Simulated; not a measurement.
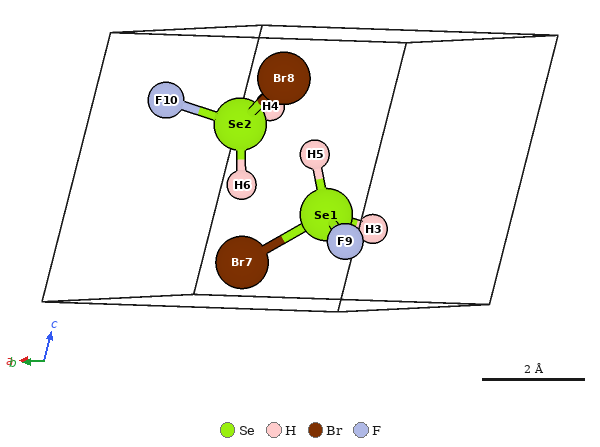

Figure 1. The structure as given in the input (ball-and-stick view of the cell of the calculation, seen at an oblique angle; atoms are numbered from 1 in the order of the input).

**Single-point calculation, with input and output: H₂SeBrF**

The run: single-point calculation of H₂SeBrF (P2₁, 10 atoms in the cell). Method and program: DFT with PBEsol, PAW plane waves, no spin polarisation.

The structure is a generated one, with these elements put on the sites of a known structure type; it need not be a known phase. Figures and captions count atoms from 1; the log counts them from 0 in places.

The input
```yaml
crystal:
  lattice:
    - [7.633851, 0.0, 0.0]
    - [0.0, 4.678604, 0.0]
    - [-1.76929, 0.0, 5.379758]
  atoms:
    - { symbol: Se, position: [0.1916, 0.8602, 0.3506] }
    - { symbol: Se, position: [0.8084, 0.3602, 0.6494] }
    - { symbol: H, position: [0.15, 0.6089, 0.292] }
    - { symbol: H, position: [0.85, 0.1089, 0.708] }
    - { symbol: H, position: [0.265, 0.894, 0.572] }
    - { symbol: H, position: [0.735, 0.394, 0.428] }
    - { symbol: Br, position: [0.3661, 0.9939, 0.1699] }
    - { symbol: Br, position: [0.6339, 0.4939, 0.8301] }
    - { symbol: F, position: [0.014, 0.0425, 0.2628] }
    - { symbol: F, position: [0.986, 0.5425, 0.7372] }
  symmetry: { tolerance: 0.0003 }
kpoints:
  mp_grid: { grid: [4, 6, 5], shift: [0, 0, 0] }
  band_path:
    path:
      - [0.0, 0.0, 0.0]
      - [0.0, -0.5, 0.0]
      - [0.5, -0.5, 0.0]
      - [0.5, 0.0, 0.0]
      - [0.0, 0.0, 0.0]
      - [0.5, 0.0, -0.5]
      - [0.5, -0.5, -0.5]
      - [0.0, -0.5, 0.0]
      - [0.0, -0.5, -0.5]
      - [0.0, 0.0, -0.5]
      - [0.0, 0.0, 0.0]
    npoints: 7
magnetization:
  spin_polarized: false
scf:
  occupations: { method: fermi_dirac, width: 0.0156 }
  lower_state_search: "off"
  max_iter: 200
hamiltonian:
  pseudopotentials: { kind: paw }
  xc: pbesol
basis:
  ecutwfc: 420
  fft_grid_basis: typed
output:
  forces: true
  stress: true
  eigenvalues: true
  populations: true
  elf: true
  write_potential: true
  volumetric_format: npy
  dos:
    e_range: [-12, 8]
    de: 0.05
    projected: { site_lists: { Br: [Br], F: [F], H: [H], Se: [Se] } }
  write_density: true
checkpoint:
  read: saved_state
```

Command:
```bash
dft run input.yaml --threads 1 --pin off --max-ram 2560MiB --backend cpu --events-out ev --progress --plain --runs-dir out
```

Log
```
Warning: checkpoint.read: basis.xc_grid differs: saved 1, current 2 (points along each axis for each point of the dense box; where the key is left out runs that use forces, runs that use the stress, dielectric runs by a finite field, finite-displacement phonons, runs of phonons.displacement_patterns under a GGA or a meta-GGA, phonons by method: dfpt, dielectric runs by the response, runs on support functions, runs on PAW files under a meta-GGA or a hybrid on one, runs at kind: all_electron or under a hybrid on a GGA, runs under a text's formulas of a gradient, and runs on PAW files that evaluate rPW86 or Becke's exchange or LYP's correlation can take a finer level, which can go by the root key accuracy; a number is taken as typed: the saved number, typed, holds this deck to the state's level, where the deck is accepted there); the SCF iterates at this deck's level from the saved density; a trajectory continued from that state goes on on another energy surface; basis.xc_grid: 1, typed and accepted, keeps it on the saved one
Engine: dft, aarch64-unknown-linux-gnu
Pseudopotentials: kind: paw
Pseudopotential: Se, paw, valence charge 16, recommended cutoff 420 eV (normal), Se.paw
Pseudopotential: H, paw, valence charge 1, recommended cutoff 420 eV (normal), H.paw
Pseudopotential: Br, paw, valence charge 7, recommended cutoff 420 eV (normal), Br.paw
Pseudopotential: F, paw, valence charge 7, recommended cutoff 420 eV (normal), F.paw
Functional definition: PBEsol
  exchange = pbesol_x
  correlation = pbesol_c
Crystal: 10 atoms, lattice volume = 192.142 Å³
Basis set: ecut = 420 eV, 3777 PW (Γ), exchange–correlation on 108×64×80 points (8 copies of the dense FFT grid, shifted against one another)
Bands: 42, of which v1, the nominal top of the filled ones, is band 32 counted from 1 (31 counted from 0)
Symmetry: 2 space group operations
Space group: P21 (ITA 4), of the structure as read, at distance tolerance 1.7e-3 Å
k-points: 44 of 120 (time reversal used)
Non-local potential: Se, projectors of the file, l = 0: 2, l = 1: 2, l = 2: 3, l = 3: 1
Non-local potential: H, projectors of the file, l = 0: 2, l = 1: 1
Non-local potential: Br, projectors of the file, l = 0: 2, l = 1: 2, l = 2: 2
Non-local potential: F, projectors of the file, l = 0: 2, l = 1: 2, l = 2: 1
PAW form: soft (Blöchl's): semilocal exchange-correlation on the pseudo side does not see the compensation charge
PAW frozen core: Se, regenerated for the run's functional, and the local potential with it (the file was generated under x = pbe(κ = 0.804, μ = 0.2195149727645171), c = pbe(β = 0.06672455060314922))
PAW frozen core: Br, regenerated for the run's functional, and the local potential with it (the file was generated under x = pbe(κ = 0.804, μ = 0.2195149727645171), c = pbe(β = 0.06672455060314922))
PAW frozen core: F, regenerated for the run's functional, and the local potential with it (the file was generated under x = pbe(κ = 0.804, μ = 0.2195149727645171), c = pbe(β = 0.06672455060314922))
PAW one-centre angular grid: Se, 590 points (default); XC on 64 Gauss nodes
PAW one-centre angular grid: H, 110 points (default); XC on 64 Gauss nodes
PAW one-centre angular grid: Br, 110 points (default); XC on 64 Gauss nodes
PAW one-centre angular grid: F, 110 points (default); XC on 64 Gauss nodes
Initial density: read from a saved state, or passed on in memory by an earlier SCF of this step, an earlier step, the calling program or the single point that the run made first
Initial wavefunctions: pseudopotential atomic-orbital guess
Functional: x = pbesol(κ = 0.804, μ = 0.12345679012345678), c = pbesol(β = 0.046)
iter 1 solved again at ethr=1.57e-6 eV; its pass at ethr=3.10e-3 eV (dr2=1.00e-3 eV) is discarded
SCF iter   1: F=—  HF=-17963.346845 eV  |F-HF|=—  |Δ(HF+E_count)|=         —  Δρ=1.45e-3  dr2=1.09e-3  ethr=1.57e-6  ⟨swp⟩=3.9  Hψ=14409  notcnv=0
preconditioner: auto → Resta (q_TF=auto, 2.272 Å⁻¹)  ε∞=2.9  [insulator: Δε(μ)=0.113 eV  Ē_g=11.547 eV  σ=0.016 eV  W_gap=0.95  n_scr=40 (ndim 8)  ℏωp=16.1 eV  f_vac=0.148  D(μ)=0.42/eV (n_scr^D=0)  ε∞_Penn≈2.9]
SCF iter   2: F=—  HF=-17963.355193 eV  |F-HF|=—  |Δ(HF+E_count)|=   8.35e-3  Δρ=7.10e-4  dr2=2.46e-4  ethr=1.57e-6  ⟨swp⟩=2.5  Hψ=3014  notcnv=0
SCF iter   3: F=—  HF=-17963.357769 eV  |F-HF|=—  |Δ(HF+E_count)|=   2.58e-3  Δρ=1.26e-4  dr2=2.08e-5  ethr=3.85e-7  ⟨swp⟩=2.0  Hψ=2992  notcnv=0
SCF iter   4: F=—  HF=-17963.357835 eV  |F-HF|=—  |Δ(HF+E_count)|=   6.56e-5  Δρ=3.30e-5  dr2=2.92e-6  ethr=3.25e-8  ⟨swp⟩=2.0  Hψ=3256  notcnv=0
SCF iter   5: F=—  HF=-17963.357837 eV  |F-HF|=—  |Δ(HF+E_count)|=   1.99e-6  Δρ=2.20e-5  dr2=6.71e-7  ethr=4.56e-9  ⟨swp⟩=2.0  Hψ=3256  notcnv=0
SCF iter   6: F=—  HF=-17963.357838 eV  |F-HF|=—  |Δ(HF+E_count)|=   1.21e-6  Δρ=1.25e-5  dr2=2.25e-7  ethr=1.05e-9  ⟨swp⟩=2.0  Hψ=2816  notcnv=0
SCF iter   7: F=-17963.357838 eV  HF=-17963.357838 eV  |F-HF|=3.49e-8  |Δ(HF+E_count)|=   8.70e-8  Δρ=3.24e-6  dr2=1.26e-8  ethr=1.56e-10  ⟨swp⟩=10.8  Hψ=12227  notcnv=0
SCF 1 converged in 7 iterations: F = -17963.357838 eV  dr2 = 1.26e-8
  greatest PAW one-centre occupation: 1.000 electrons in one spin orbital (limit 2), on the Se atom at site 0 (counted from 0), in its partial waves of l = 2
```

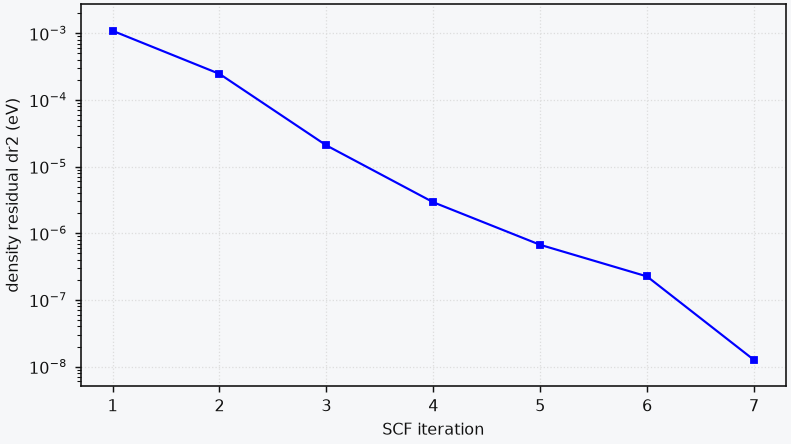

Figure 2. Convergence of the self-consistent field: density residual dr2 against the SCF iteration. The residual falls at every step.

```
NSCF: frozen V_eff on 71 k-points
SCF converged after 7 iterations
Free energy (F): -17963.357838 eV
Harris-Foulkes:  -17963.357838 eV  (|F-HF|=3.49e-8)
Internal energy: -17963.357298 eV  (E = F + TS)
E sigma→0 (E₀):  -17963.357568 eV
Entropy (-TS):   -0.000540 eV (-0.054 meV/atom)
Fermi energy:    5.073160 eV
--- Per-component energies (eV) ---
  E_band       = -1254.101813
  E_kinetic    = 1008.680738
  E_local      = -10117.377222  (includes V_loc(G=0)·N_el)
  E_nonlocal   = -873.601704
  E_hartree    = 4560.879099
  E_xc         = -928.236239
  E_vxc        = -660.187492  (∫ρ·V_xc dr)
  E_paw        = -8539.351409  (= ΣΔE_a)
  E_vpaw       = 266.630952  (= ΣTr[D̂ρ^β])
  E_aug_tail   = -0.003761  (compensation charges beyond the density's cutoff)
  E_ewald      = -3076.633127
  E_core_change = 2.286327  (= ΣΔE_core)
  E_smearing   = -0.000540  (= −TS)
  E_closure    = 0.000000  (closes the sum)
  Σ components = -17963.357838   (vs F -17963.357838, Δ=0.00e0)
--- Forces (eV/Å), atoms counted from 1 ---
  atom   1  Se     3.03233678    -2.51662153     0.01487520
  atom   2  Se    -3.03233678    -2.51662153    -0.01487520
  atom   3  H     -1.76495267    -8.90376728    -1.73601068
  atom   4  H      1.76495267    -8.90376728     1.73601068
  atom   5  H      1.26561216     0.78420296    10.61864673
  atom   6  H     -1.26561216     0.78420296   -10.61864673
  atom   7  Br     8.78032489     2.98844370    -4.67815290
  atom   8  Br    -8.78032489     2.98844370     4.67815290
  atom   9  F    -11.54808496     7.64774749    -4.05616425
  atom  10  F     11.54808496     7.64774749     4.05616425
  max |Σ_I F_I| component: 1.07e-5 eV/Å
--- Stress (GPa, compression-positive) ---
       47.680507      -0.000000      -1.105086
       -0.000000      30.421219       0.000000
       -1.105086       0.000000      31.867208
  P = ⅓ Tr σ = 36.6563 GPa (366.563 kbar)
--- Band table (eV; the first three rows and the last of 44) ---
  k-point 0: bands = ["-47.8866", "-47.8865", "-47.8682", "-47.8682", "-47.8113", "-47.8112", "-47.7681", "-47.7681", "-47.7358", "-47.7358", "-24.3599", "-24.3133", "-15.8433", "-15.8190", "-12.0295", "-11.9669", "-7.1788", "-7.0676", "-6.7374", "-6.5130", "-5.5352", "-5.2612", "-3.4411", "-3.3357", "-3.1305", "-3.0110", "-0.9578", "-0.7436", "-0.6370", "-0.4306", "4.6463", "4.8707", "5.2964", "5.7639", "5.7978", "6.8689", "8.0367", "8.0829", "8.3105", "9.0777", "10.3454", "10.5634"]
  k-point 1: bands = ["-47.8866", "-47.8865", "-47.8682", "-47.8682", "-47.8113", "-47.8112", "-47.7681", "-47.7681", "-47.7358", "-47.7358", "-24.3557", "-24.3175", "-15.8425", "-15.8089", "-12.0703", "-11.9608", "-7.1883", "-7.0992", "-6.7091", "-6.5140", "-5.5084", "-5.2759", "-3.4647", "-3.3263", "-3.1241", "-2.9583", "-0.9103", "-0.6944", "-0.5718", "-0.4239", "4.4850", "4.7296", "5.3378", "5.7024", "6.0846", "6.8253", "7.8920", "8.0226", "8.3627", "9.1469", "9.2778", "10.1359"]
  k-point 2: bands = ["-47.8866", "-47.8866", "-47.8682", "-47.8682", "-47.8112", "-47.8112", "-47.7681", "-47.7681", "-47.7358", "-47.7358", "-24.3453", "-24.3277", "-15.8392", "-15.7946", "-12.1230", "-11.9643", "-7.2037", "-7.1394", "-6.6705", "-6.5215", "-5.4450", "-5.3189", "-3.4788", "-3.3390", "-3.0990", "-2.8855", "-0.8310", "-0.6376", "-0.5035", "-0.3377", "4.3540", "4.5229", "5.2652", "5.6569", "6.5772", "6.8324", "7.4212", "7.8519", "8.4411", "8.5688", "8.9442", "9.5711"]
  k-point 43: bands = ["-47.8866", "-47.8866", "-47.8682", "-47.8682", "-47.8112", "-47.8112", "-47.7681", "-47.7681", "-47.7358", "-47.7358", "-24.3320", "-24.3320", "-15.7988", "-15.7988", "-12.0751", "-12.0751", "-7.3063", "-7.3063", "-6.6176", "-6.6176", "-5.4103", "-5.4103", "-3.2719", "-3.2719", "-2.9364", "-2.9364", "-0.9078", "-0.9078", "-0.4235", "-0.4235", "4.4929", "4.4929", "5.5481", "5.5481", "7.0513", "7.0513", "7.8824", "7.8824", "8.6869", "8.6869", "9.7924", "9.7924"]
--- Löwdin populations: 10 sites ---
  site symbol       q [e]
     0     Se     15.0941
     1     Se     15.0941
     2      H      0.8647
     3      H      0.8647
     4      H      0.8547
     5      H      0.8547
     6     Br      7.0599
     7     Br      7.0599
     8      F      7.5131
     9      F      7.5131
  spilling = 0.019175 (of n_electrons = 64.000000)
```

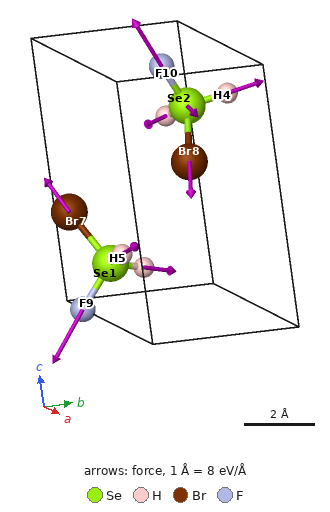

Figure 3. Forces on the atoms as pink arrows (ball-and-stick view of the cell of the calculation, set on other vectors, seen slightly off an axis; atoms are numbered from 1 in the order of the input). The largest act on F9, F10 (14.43 eV/Å); H5, H6 (10.72 eV/Å); Br7, Br8 (10.39 eV/Å); H3, H4 (9.24 eV/Å). The geometry is not a stationary point of this energy.

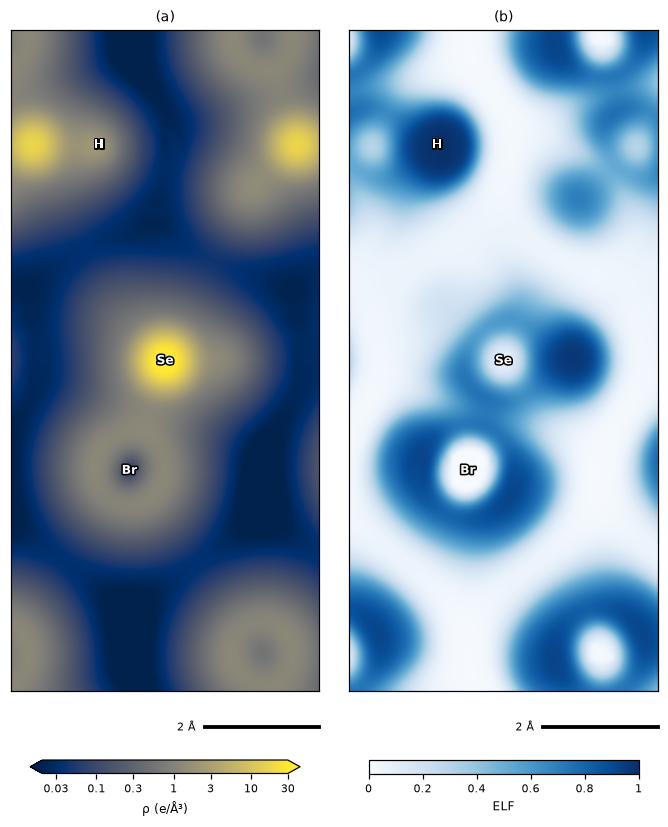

Figure 4. (a) valence charge density (pseudo); (b) electron localisation function on the (101) plane of the conventional cell. Atoms in the plane: Se, H and Br. Se–Br (2.02 Å): the density is about 1.2 e/Å³ at the midpoint; the ELF peaks at about 0.75 between the atoms, as expected for localised, shared-pair bonding. Away from the nuclei the density in this plane falls to 0.01 e/Å³ at its lowest. The fields are those of the smooth PAW valence density.

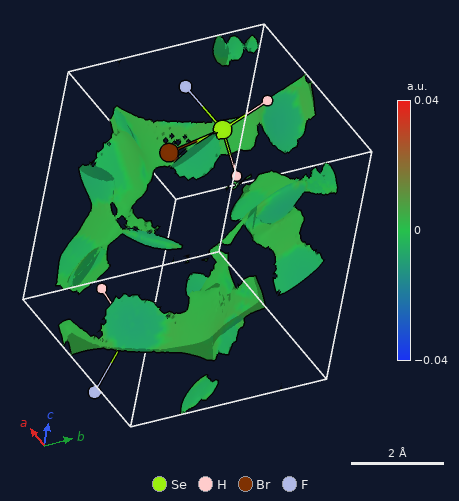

Figure 5. Non-covalent interaction (NCI) plot: the surface where the reduced density gradient is 0.5, for densities under 0.05 a.u., coloured by sign(λ₂)ρ; seen at an oblique angle. The outline is the cell set on symmetry axes. Between Br on one side and Br on the other: a weak, van der Waals-like contact (green) (×2); between H and Se on one side and F on the other: a weak, van der Waals-like contact (green) (×2); extended surface: weak, van der Waals-like contact (green); between H and Se on one side and Br on the other: a weak, van der Waals-like contact (green) (×2).

Key numbers

| quantity | value |
| --- | --- |
| outcome | converged |
| space group (tolerance 0.01 Å) | P2₁ (4) |
| electrons treated | 64 |
| free energy | −17963.3578 eV |
| Fermi energy | 5.073 eV |
| pressure | 36.66 GPa |
| largest force (length of the vector) | 14.433 eV/Å |
| hardware | 1 thread of Arm Neoverse V2, 24 GiB of memory available, shared host |
| wall time | 60 s |
| peak memory | 0.66 GiB |

Remarks

The cell is under a pressure of 37 GPa at this level, so it is not at its equilibrium volume.
